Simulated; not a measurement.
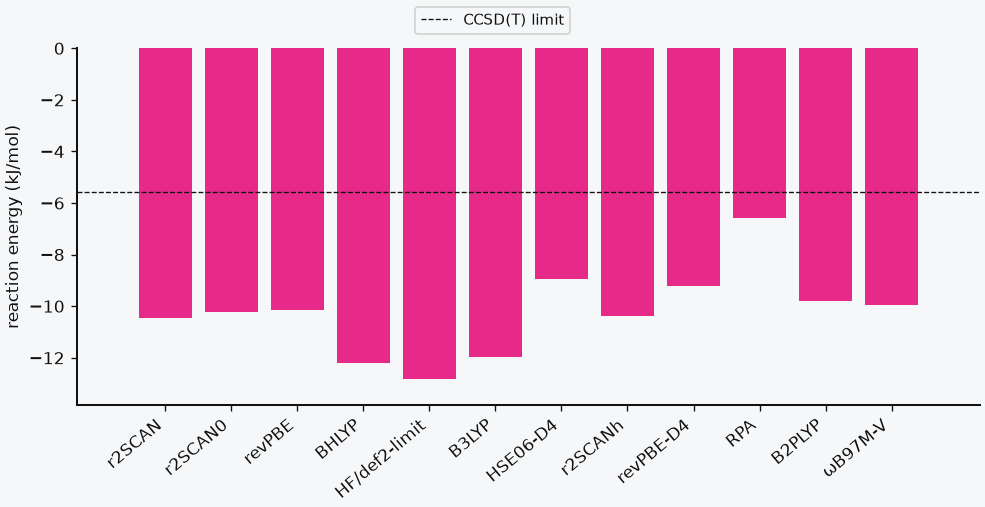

Electronic reaction energy of C₂H₆BBrO₂ (COB(Br)OC) + HCl (Cl) → C₂H₆BClO₂ (COB(Cl)OC) + HBr (Br) (SMILES in brackets) at several levels (functionals in def2-TZVPP unless a basis is named), isolated molecules at PBE0-D4 triple-zeta geometries, minima by their frequencies, no zero-point or thermal terms. The line is frozen-core CCSD(T) at the basis limit (MP2 extrapolated from triple and quadruple zeta, plus CCSD(T) less MP2 in a smaller set). RPA and B2PLYP hold a correlation term that converges slowly with the basis, so part of the distance to the limit is basis error. No dispersion term is added to r2SCAN, r2SCAN0, revPBE, BHLYP, B3LYP, r2SCANh and B2PLYP.

What do zero-point energy and temperature add?

Answer. Zero-point change −0.5 kJ/mol; at 298.15 K and 1 bar the CCSD(T) limit plus thermal terms gives an enthalpy of reaction of −6.6 and a free energy of −6.8 kJ/mol (harmonic PBE0-D4 modes, ideal gas).

Give the values.

Answer.
| level | kJ/mol | less CCSD(T) limit |
| --- | --- | --- |
| r2SCAN | −10.5 | −4.9 |
| r2SCAN0 | −10.2 | −4.7 |
| revPBE | −10.1 | −4.6 |
| BHLYP | −12.2 | −6.6 |
| HF/def2-limit | −12.8 | −7.3 |
| B3LYP | −12.0 | −6.4 |
| HSE06-D4 | −8.9 | −3.4 |
| r2SCANh | −10.4 | −4.8 |
| revPBE-D4 | −9.2 | −3.7 |
| RPA | −6.6 | −1.0 |
| B2PLYP | −9.8 | −4.2 |
| ωB97M-V | −10.0 | −4.4 |
| CCSD(T) limit | −5.6 | 0.0 |

Caveats: no scalar relativity up to krypton; outer-core shells are correlated without core-valence functions, which makes the correlated values less sure; one conformer of each flexible molecule.
